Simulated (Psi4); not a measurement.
**C2HCl2 (SMILES [CH]=C(Cl)Cl) at 3 levels**

Aim: a comparison of 3 runs (USCAN-D3(BJ)+ATM/cc-pV(T+d)Z, UMP2/aug-pcseg-0) of C2HCl2. 

The calculation is run with Psi4 1.11.

## 1. The molecule

C2HCl2: 5 atoms, total charge 0, spin state doublet. As SMILES, `[CH]=C(Cl)Cl`. The shape is that of a GFN2-xTB optimisation.

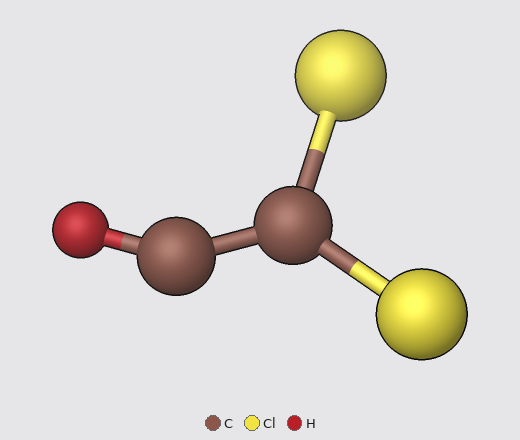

The structure, seen from a chosen angle (carbon brown, chlorine yellow, hydrogen red).

## 2. A single-point energy at USCAN-D3(BJ)+ATM/cc-pV(T+d)Z (density fitting) (run 1)

File run.py:

```python
import numpy as np
from ase.calculators.psi4 import Psi4
from ase import Atoms

atoms = Atoms(['C', 'C', 'Cl', 'Cl', 'H'], positions=[
    [-0.005870, 0.986130, 0.121480],
    [0.156830, -0.278840, 0.073800],
    [1.405880, -1.182510, 0.827250],
    [-0.968320, -1.340400, -0.844390],
    [-0.588520, 1.815610, -0.178140],
])
calc = Psi4(atoms=atoms, method='scan-d3bjatm', basis='cc-pV(T+d)Z', memory='1600MB', num_threads=1, charge=0, multiplicity=2, label='calc', reference='uks')
calc.psi4.set_options({'scf_type': 'mem_df'})
atoms.calc = calc

print(f'energy: {atoms.get_potential_energy():.6f} eV')
```

The run is started by

```bash
$ python run.py
```

calc.dat:

```text
[...]
  Running in c1 symmetry.
[...]
  Nuclear repulsion =  178.717731437003408
[...]
  Multiplicity = 2
[...]
  Nalpha       = 24
  Nbeta        = 23
[...]
    Number of basis functions: 152
[...]
   @DF-UKS iter   1:  -996.63007056667811    3.84881e-01   6.51434e-03 ADIIS/DIIS
[...]
   @DF-UKS iter  13:  -997.22480794864975   -2.09635e-07   7.19812e-07 DIIS
[...]
   @S^2 Observed:                7.647724559E-01
[...]
    Orbital Energies [Eh]
    ---------------------
    Alpha Occupied:
       1A   -101.308512     2A   -101.298511     3A    -10.166084
       4A    -10.090294     5A     -9.425229     6A     -9.414473
       7A     -7.166559     8A     -7.156329     9A     -7.155324
      10A     -7.154776    11A     -7.144340    12A     -7.144151
      13A     -0.889406    14A     -0.804301    15A     -0.742150
      16A     -0.553451    17A     -0.478673    18A     -0.452911
      19A     -0.388580    20A     -0.329115    21A     -0.309997
      22A     -0.299705    23A     -0.260770    24A     -0.256892
    Alpha Virtual:
      25A     -0.045588    26A     -0.041357    27A      0.022896
[...]
  @DF-UKS Final Energy:  -997.22480794864975
   => Energetics <=
    Nuclear Repulsion Energy =            178.7177314370034082
    One-Electron Energy =               -1728.5849133209203501
    Two-Electron Energy =                 620.3392677233048289
    DFT Exchange-Correlation Energy =     -67.6959738693222164
    Empirical Dispersion Energy =          -0.0009199187153166
    VV10 Nonlocal Energy =                  0.0000000000000000
    Total Energy =                       -997.2248079486497545
[...]
 Multipole Moments:
 ------------------------------------------------------------------------------------
     Multipole            Electronic (a.u.)      Nuclear  (a.u.)        Total (a.u.)
 ------------------------------------------------------------------------------------
 L = 1.  Multiply by 2.5417464519 to convert [e a0] to [Debye]
 Dipole X            :          0.6926273           -0.7968363           -0.1042090
 Dipole Y            :         -2.7447337            3.2785725            0.5338388
 Dipole Z            :          0.1320879           -0.1365894           -0.0045015
 Magnitude           :                                                    0.5439335
[...]
```

Standard output:

```text
energy: -27135.869202 eV
```

Run time: 26 s. Hardware: 1 thread of Intel Xeon Platinum 8488C (Sapphire Rapids), shared host; peak memory 1.4 GiB.

## 3. A single-point energy at USCAN-D3(BJ)+ATM/cc-pV(T+d)Z (sfX2C, density fitting) (run 2)

File c2hcl2.xyz:

```xyz
5
C2HCl2
C     -0.005870     0.986130     0.121480
C      0.156830    -0.278840     0.073800
Cl     1.405880    -1.182510     0.827250
Cl    -0.968320    -1.340400    -0.844390
H     -0.588520     1.815610    -0.178140
```

File run.py:

```python
import psi4

psi4.set_memory('1600 MB')
psi4.set_num_threads(1)
psi4.set_output_file('c2hcl2.out', False)

with open('c2hcl2.xyz') as f:
    atoms = ''.join(f.readlines()[2:])
mol = psi4.geometry('0 2\n' + atoms + 'symmetry c1')

psi4.set_options({
    'reference': 'uks',
    'scf_type': 'mem_df',
    'relativistic': 'x2c',
})

energy_value = psi4.energy('scan-d3bjatm/cc-pV(T+d)Z', molecule=mol)
print('E =', round(energy_value, 9))
```

The run is started by

```bash
$ python run.py
```

c2hcl2.out:

```text
[...]
  Running in c1 symmetry.
[...]
  Nuclear repulsion =  178.717731437003408
[...]
  Multiplicity = 2
[...]
  Nalpha       = 24
  Nbeta        = 23
[...]
    Number of basis functions: 152
[...]
    WARNING: The X2C and Dirac Hamiltonians have substatially different eigenvalues!
             This is probably caused by the recontraction of the basis set.
[...]
   @DF-UKS iter   1:  -999.16118413302672    3.52115e-01   6.43914e-03 ADIIS/DIIS
[...]
   @DF-UKS iter  13:  -999.73665676178985   -2.35840e-07   7.74987e-07 DIIS
[...]
   @S^2 Observed:                7.646022623E-01
[...]
    Orbital Energies [Eh]
    ---------------------
    Alpha Occupied:
       1A   -101.700046     2A   -101.690125     3A    -10.167895
       4A    -10.092583     5A     -9.490218     6A     -9.479496
       7A     -7.179002     8A     -7.168799     9A     -7.167490
      10A     -7.166881    11A     -7.156574    12A     -7.156324
      13A     -0.891765    14A     -0.808603    15A     -0.743561
      16A     -0.553978    17A     -0.478502    18A     -0.452673
      19A     -0.388048    20A     -0.328755    21A     -0.309521
      22A     -0.299333    23A     -0.260364    24A     -0.256586
    Alpha Virtual:
      25A     -0.045152    26A     -0.041357    27A      0.023100
[...]
  @DF-UKS Final Energy:  -999.73665676178985
   => Energetics <=
    Nuclear Repulsion Energy =            178.7177314370034082
    One-Electron Energy =               -1731.5770997759568672
    Two-Electron Energy =                 620.8797049573777258
    DFT Exchange-Correlation Energy =     -67.7560734614986870
    Empirical Dispersion Energy =          -0.0009199187153166
    VV10 Nonlocal Energy =                  0.0000000000000000
    Total Energy =                       -999.7366567617898454
[...]
 Multipole Moments:
 ------------------------------------------------------------------------------------
     Multipole            Electronic (a.u.)      Nuclear  (a.u.)        Total (a.u.)
 ------------------------------------------------------------------------------------
 L = 1.  Multiply by 2.5417464519 to convert [e a0] to [Debye]
 Dipole X            :          0.6930244           -0.7968363           -0.1038119
 Dipole Y            :         -2.7496929            3.2785725            0.5288796
 Dipole Z            :          0.1317313           -0.1365894           -0.0048581
 Magnitude           :                                                    0.5389937
[...]
```

The script printed:

```text
E = -999.736656762
```

It took 26 s on 1 thread of Intel Xeon Platinum 8488C (Sapphire Rapids), shared host; peak memory 1.4 GiB.

## 4. Energy and gradient at UMP2/aug-pcseg-0 (density fitting, density fitting for correlation) (run 3)

File c2hcl2.json:

```json
{
 "schema_name": "qcschema_input",
 "schema_version": 1,
 "molecule": {
  "schema_name": "qcschema_molecule",
  "schema_version": 2,
  "symbols": ["C", "C", "Cl", "Cl", "H"],
  "geometry": [-0.01109269, 1.86351562, 0.22956393, 0.29636575, -0.52693123, 0.13946179, 2.65672816, -2.23462004, 1.56327594, -1.8298596, -2.5329889, -1.59566584, -1.11214162, 3.43100565, -0.33663581],
  "molecular_charge": 0,
  "molecular_multiplicity": 2
 },
 "driver": "gradient",
 "model": {
  "method": "mp2",
  "basis": "aug-pcseg-0"
 },
 "keywords": {
  "reference": "uhf",
  "freeze_core": true,
  "mp2_type": "df",
  "scf_type": "df"
 }
}
```

The run is started by

```bash
$ psi4 --qcschema c2hcl2.json -n 1 --memory 1600MB
```

stdout:

```text
[...]
  Running in c1 symmetry.
[...]
  Nuclear repulsion =  178.717731591201954
[...]
  Multiplicity = 2
[...]
  Nalpha       = 24
  Nbeta        = 23
[...]
    Number of basis functions: 63
[...]
   @DF-UHF iter   1:  -993.75599009589700   -1.84119e-01   5.05390e-03 DIIS/ADIIS
[...]
   @DF-UHF iter  24:  -993.84575949611553   -4.54747e-13   6.85481e-11 DIIS
[...]
   @S^2 Observed:                9.706703011E-01
[...]
    Orbital Energies [Eh]
    ---------------------
    Alpha Occupied:
       1A   -104.820409     2A   -104.812440     3A    -11.386157
       4A    -11.322908     5A    -10.475114     6A    -10.464910
       7A     -8.097884     8A     -8.090785     9A     -8.089726
      10A     -8.089278    11A     -8.080815    12A     -8.079809
      13A     -1.236276    14A     -1.120948    15A     -1.073934
      16A     -0.794017    17A     -0.683564    18A     -0.647263
      19A     -0.579221    20A     -0.517816    21A     -0.489867
      22A     -0.471457    23A     -0.446059    24A     -0.437666
    Alpha Virtual:
      25A      0.038357    26A      0.082235    27A      0.094713
[...]
  @DF-UHF Final Energy:  -993.84575949611553
   => Energetics <=
    Nuclear Repulsion Energy =            178.7177315912019537
    One-Electron Energy =               -1725.1487747981138909
    Two-Electron Energy =                 552.5852837107963751
    Total Energy =                       -993.8457594961155337
  UHF NO Occupations:
  HONO-2 :   22  A 1.9922215
  HONO-1 :   23  A 1.8990102
[...]
 Multipole Moments:
 ------------------------------------------------------------------------------------
     Multipole            Electronic (a.u.)      Nuclear  (a.u.)        Total (a.u.)
 ------------------------------------------------------------------------------------
 L = 1.  Multiply by 2.5417464519 to convert [e a0] to [Debye]
 Dipole X            :          0.6066796           -0.7968363           -0.1901566
 Dipole Y            :         -2.3488253            3.2785725            0.9297472
 Dipole Z            :          0.1227434           -0.1365894           -0.0138460
 Magnitude           :                                                    0.9490949
[...]
	Warning: cc_lambda option is changed to TRUE
	For this residual convergence, default PCG convergence is:     1.00e-07
[...]
	DF-SCS-MP2 Total Energy (a.u.)     :  -994.09090395552619
	DF-SOS-MP2 Total Energy (a.u.)     :  -994.08835464668311
	DF-SCS(N)-MP2 Total Energy (a.u.)  :  -993.95775080026806
[...]
	DF-MP2 Total Energy (a.u.)         :  -994.09600257321222
[...]
```

The result, in JSON:

```text
{
 "driver": "gradient",
 "model": {
  "method": "mp2",
  "basis": "aug-pcseg-0"
 },
 "success": true,
 "return_result": [-0.01469104040256905, 0.00783804791749354, -0.009255815805051526, 0.025549914164349374, -0.04395576349817354, 0.012225571187371657, -0.049000425185790064, 0.02925451402582091, -0.030366772364590844, 0.026245499695237484, 0.019480148805905984, 0.02072463692125659, 0.011896051727806167, -0.0126169472496942, 0.006672380060755323],
 "properties": {
  "calcinfo_nbasis": 63,
  "calcinfo_nmo": 63,
  "calcinfo_nalpha": 24,
  "calcinfo_nbeta": 23,
  "calcinfo_natom": 5,
  "nuclear_repulsion_energy": 178.71773159120195,
  "return_energy": -994.0960025732122,
  "return_gradient": [-0.01469104040256905, 0.00783804791749354, -0.009255815805051526, 0.025549914164349374, -0.04395576349817354, 0.012225571187371657, -0.049000425185790064, 0.02925451402582091, -0.030366772364590844, 0.026245499695237484, 0.019480148805905984, 0.02072463692125659, 0.011896051727806167, -0.0126169472496942, 0.006672380060755323],
  "scf_one_electron_energy": -1725.148774798114,
  "scf_two_electron_energy": 552.5852837107964,
  "scf_dipole_moment": [-0.19015664780802166, 0.9297472132273294, -0.013846032969673683],
  "scf_total_energy": -993.8457594961155,
  "scf_iterations": 24,
  "mp2_same_spin_correlation_energy": -0.06363142281393451,
  "mp2_opposite_spin_correlation_energy": -0.18661165428279144,
  "mp2_singles_energy": 0.0,
  "mp2_doubles_energy": -0.25024307709672594,
  "mp2_correlation_energy": -0.2502430770966839,
  "mp2_total_energy": -994.0960025732122
 }
}
```

It took 5.1 s on 1 thread of Intel Xeon Platinum 8488C (Sapphire Rapids), shared host; peak memory 0.63 GiB.

## 5. All runs side by side

```tsv
run	level	task	integrals	frozen core orbitals	energy (Eh)	dipole moment (D)	HOMO energy (eV)	LUMO energy (eV)	wall time
1	USCAN-D3(BJ)+ATM/cc-pV(T+d)Z (density fitting)	energy	mem_df	0	-997.224808	1.38	-6.89	-3.90	26 s
2	USCAN-D3(BJ)+ATM/cc-pV(T+d)Z (sfX2C, density fitting)	energy	mem_df	0	-999.736657	1.37	-6.88	-3.89	26 s
3	UMP2/aug-pcseg-0 (density fitting, density fitting for correlation)	gradient	df	12	-994.096003	–	-11.08	0.66	5.1 s
```

## 6. Summary of results

| quantity | value |
| --- | --- |
| run 3: total energy | -994.09600 Eh |
| run 3: HOMO energy (Hartree–Fock orbitals) (highest over α and β) | -11.08 eV |
| run 3: LUMO energy (Hartree–Fock orbitals) (lowest over α and β) | 0.66 eV |
| run 3: correlation energy (12 core orbitals frozen) | -250.2 mEh |
| run 3: ⟨S²⟩ of the reference determinant | 0.971 |
| run 3: largest force on an atom | 3.324 eV/Å |

Some runs of one species differ in core potentials or relativity; totals across that change don't compare. Spin contamination of the reference: run 3 ⟨S²⟩ = 0.97. All runs together took 57 s, the longest 26 s.
